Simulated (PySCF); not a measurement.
**CH2I (SMILES [CH2]I) at UPBE0/STO-3G**

What is the energy change on altering one bond length of CH2I at UPBE0/STO-3G? 

Program for the calculation: PySCF 2.14.0.

6 further runs of the same task are left out: 6 set aside as unsound or not needed.

### 1 The structure to begin with

CH2I: 4 atoms, total charge 0, spin state doublet. As SMILES, `[CH2]I`. The coordinates come from a PBE0-D4/def2-TZVP relaxation.

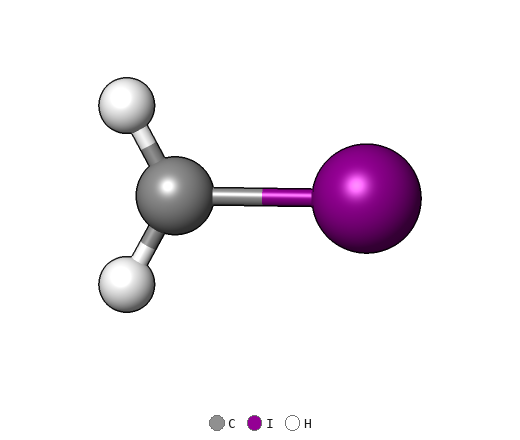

The structure, seen from a chosen angle (carbon grey, iodine purple, hydrogen white).

### 2 The energy at UPBE0/STO-3G

The input, mol.xyz:

```xyz
4
CH2I
C     -0.070900    -0.169000    -0.184000
I      0.615100     1.076500     1.262900
H     -0.769400     0.220900    -0.907400
H      0.280600    -1.188700    -0.191800
```

The input, job.py:

```python
from pyscf import gto, dft

mol = gto.M(
    atom='mol.xyz',
    spin=1,
    basis='sto-3g',
    max_memory=1860,
    verbose=3,
)

myscf = dft.UKS(mol, xc='pbe0')
myscf.conv_tol = 1e-10
myscf.grids.level = 5
myscf.kernel()
if not myscf.converged:
    myscf = myscf.newton().run(myscf.mo_coeff, myscf.mo_occ)

e_final = myscf.e_tot
print('Final energy', e_final)
```

On the command line:

```bash
$ OMP_NUM_THREADS=1 python job.py
```

The log of the run:

```text
WARN: HOMO -0.297369904684009 >= LUMO -0.297369904684026

converged SCF energy = -6891.27063831438  <S^2> = 0.75562179  2S+1 = 2.0056139
Final energy -6891.270638314379
```

Wall time 6 s (1 thread of Arm Neoverse V2, shared host); peak memory 0.27 GiB.

### 3 The distorted shape

The input, job.py:

```python
from pyscf import gto, dft

mol = gto.M(
    atom='C -0.352100 0.646761 -0.177760; I 0.333900 1.892261 1.269140; H -1.050600 1.036661 -0.901160; H 0.280600 -1.188700 -0.191800',
    spin=1,
    max_memory=1860,
    basis='sto-3g',
    verbose=3,
    charge=0,
)

calc0 = dft.UKS(mol, xc='pbe0')
calc0.grids.level = 5
calc0.conv_tol = 1e-10
calc0.kernel()
if not calc0.converged:
    calc0 = calc0.newton().run(calc0.mo_coeff, calc0.mo_occ)

etot = calc0.e_tot
print(f'total energy: {etot:.8f} hartree')
```

On the command line:

```bash
$ OMP_NUM_THREADS=1 python job.py
```

The log of the run:

```text
WARN: HOMO -0.275907742853274 >= LUMO -0.275907742853233

converged SCF energy = -6891.10211151536  <S^2> = 1.1226503  2S+1 = 2.3432032
total energy: -6891.10211152 hartree
```

Wall time 11 s (1 thread of Arm Neoverse V2, shared host); peak memory 0.26 GiB.

### 4 What came out

Level: UPBE0/STO-3G.

```
                                                         quantity           value
                                        first shape: total energy  -6891.27064 Eh
                                       first shape: dipole moment          1.02 D
                  first shape: HOMO energy (highest over α and β)        -3.87 eV
                   first shape: LUMO energy (lowest over α and β)         1.76 eV
                                                first shape: ⟨S²⟩           0.756
                                    distorted shape: total energy  -6891.10211 Eh
                                   distorted shape: dipole moment          0.83 D
              distorted shape: HOMO energy (highest over α and β)        -3.82 eV
               distorted shape: LUMO energy (lowest over α and β)         1.26 eV
                                            distorted shape: ⟨S²⟩           1.123
energy change with the C1–H4 bond stretched from 1.079 to 1.942 Å        4.586 eV
```

With the C1–H4 bond stretched from 1.079 to 1.942 Å the energy rises by 4.59 eV (442 kJ/mol). The first shape isn't relaxed at this level, so the change isn't measured from a minimum. The minimal basis adds a large error of its own. Mulliken charges (first shape) run from -0.27 on C1 to +0.09 on H3. Relativity is left out (first shape) although the molecule holds a heavy atom. ⟨S²⟩ (distorted shape) is 1.12 where a pure doublet has 0.75: the reference is spin-contaminated. Mulliken charges (distorted shape) run from -0.20 on C1 to +0.09 on H3; they depend strongly on the basis. Relativity is left out (distorted shape) although the molecule holds a heavy atom.
